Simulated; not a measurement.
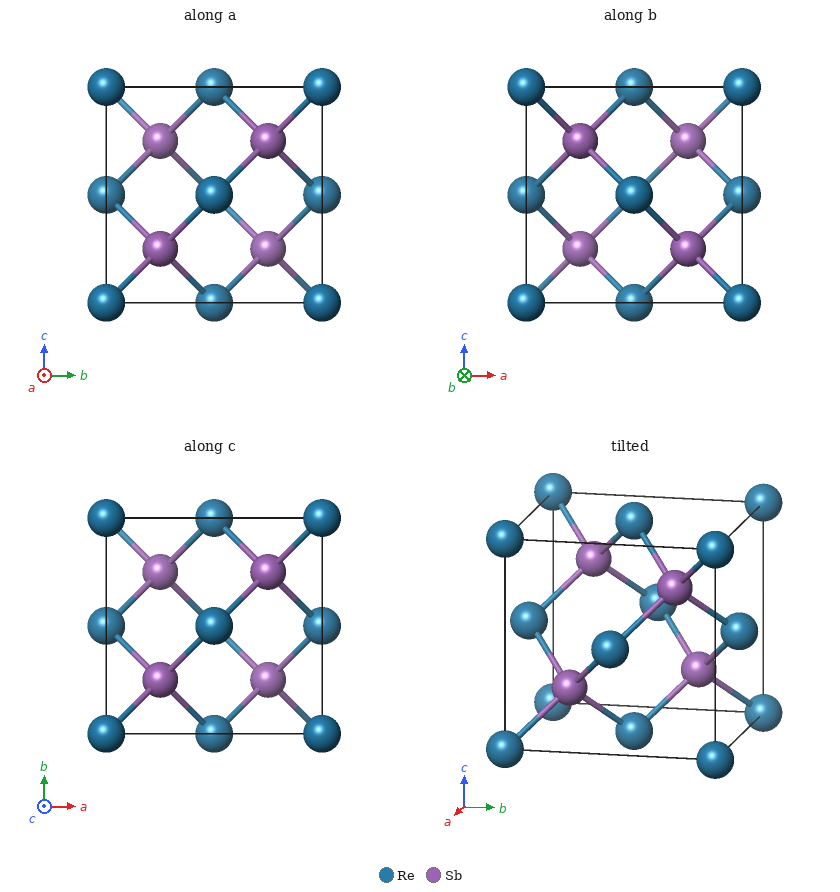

Crystal structure, ball-and-stick style, seen along the a axis, along the b axis, along the c axis and slightly off an axis. Atoms at the boundary of the conventional unit cell (the box) are drawn once for each face, edge or corner they touch.

Lattice parameters: a = 5.9506 Å, b = 5.9506 Å, c = 5.9506 Å, α = 90.000°, β = 90.000°, γ = 90.000°.

Q: Set out the cell and atoms as a CIF with its space group and independent sites.

A:
```cif
data_structure
_symmetry_space_group_name_H-M 'F -4 3 m'
_symmetry_Int_Tables_number 216
_cell_length_a 5.9506
_cell_length_b 5.9506
_cell_length_c 5.9506
_cell_angle_alpha 90.000
_cell_angle_beta 90.000
_cell_angle_gamma 90.000
_cell_volume 210.71
loop_
_atom_site_label
_atom_site_type_symbol
_atom_site_symmetry_multiplicity
_atom_site_Wyckoff_symbol
_atom_site_fract_x
_atom_site_fract_y
_atom_site_fract_z
_atom_site_occupancy
Re1 Re 4 a 0.0000 0.0000 0.0000 1
Sb1 Sb 4 d 0.2500 0.2500 0.7500 1
```

It goes back to a structure type filled with these elements by a generator (whether the compound takes this form wasn't checked). The cell was then set to another volume. An electronic-structure calculation with the program was run on it.

Cost: the PBEsol single point behind this (2 atoms in its input) took 1.8 s (wall time) on 4 threads (processor not recorded). The program was a development build.
